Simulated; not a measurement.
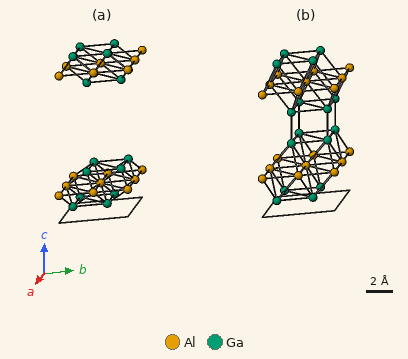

The structure of a crystal of AlGa2 (a generated structure, set up in P6_3/mmc) (coarse preliminary run) before (left) and after (right) a relaxation, at one scale.

Style: ball-and-stick. Shown: the 2 × 2 repeat of the cell, outlined in the plane, without the vacuum, slightly off an axis.

All numbers below come from DFT PBE, scalar-relativistic, plane waves, PAW.

The input:
```yaml
crystal:
  lattice:
    - [2.87040787, 0.0, 0.0]
    - [-1.43520393, 2.48584613, 0.0]
    - [0.0, 0.0, 19.70288203]
  atoms:
    - { symbol: Al, position: [0.0, 0.0, 0.0] }
    - { symbol: Al, position: [0.0, 0.0, 0.5] }
    - { symbol: Ga, position: [0.33333333, 0.66666667, 0.93634301] }
    - { symbol: Ga, position: [0.33333333, 0.66666667, 0.56365699] }
    - { symbol: Ga, position: [0.66666667, 0.33333333, 0.06365699] }
    - { symbol: Ga, position: [0.66666667, 0.33333333, 0.43634301] }
basis:
  ecutwfc: 420
kpoints:
  mp_grid: { grid: [6, 6, 1] }
hamiltonian:
  xc: pbe
scf:
  occupations: { method: gaussian, width: 0.1 }
  lower_state_search: "off"
output:
  forces: true
  stress: true
  eigenvalues: true
relax:
  adjacent_minimum: "off"
  f_tol: 0.04
  max_steps: 70
  cell: { stress_tol: 0.4 }
```

Run as
```bash
dft run input.yaml --threads 1 --pin off --max-ram 2560MiB --backend cpu --events-out ev --progress --plain --runs-dir out
```

What changed between the two?

Answer. The energy falls by 2912 meV per atom in 19 accepted moves (21 points after the start). Largest force component: 9.8 eV/Å at the start, 0.0016 eV/Å at the end. The line search rejected the trial step at point 17 of the run, counted from 0. At 1 point the geometry stayed and the basis and grid were re-selected for the new cell (energy shift of 0.3 meV per atom at most each time). The largest moves, 2.39 Å, are those of Ga3 and Ga4. Ga3 goes along the normal (−c). Largest moves by element: Ga 2.39 Å, Al 1.47 Å. In the plane the drawn cell goes a 5.741 → 6.029 Å (+5.0 %), b 5.741 → 6.029 Å (+5.0 %). Some distances before and after: Ga3–Ga4 7.343 → 2.572 Å, Al1–Ga3 2.078 → 2.783 Å, Al1–Al1 2.870 → 3.014 Å, Ga3–Ga3 2.870 → 3.014 Å. New near contacts form, among them: Ga3–Ga4 (7.34 → 2.57 Å).

Timing: the PBE cell relaxation behind this (6 atoms in its input) took 62 s (wall time) on one thread of AMD EPYC 7R43 (Zen 3), with a peak memory of 0.42 GiB. The host was shared, so the time is rough. The program was a development build.
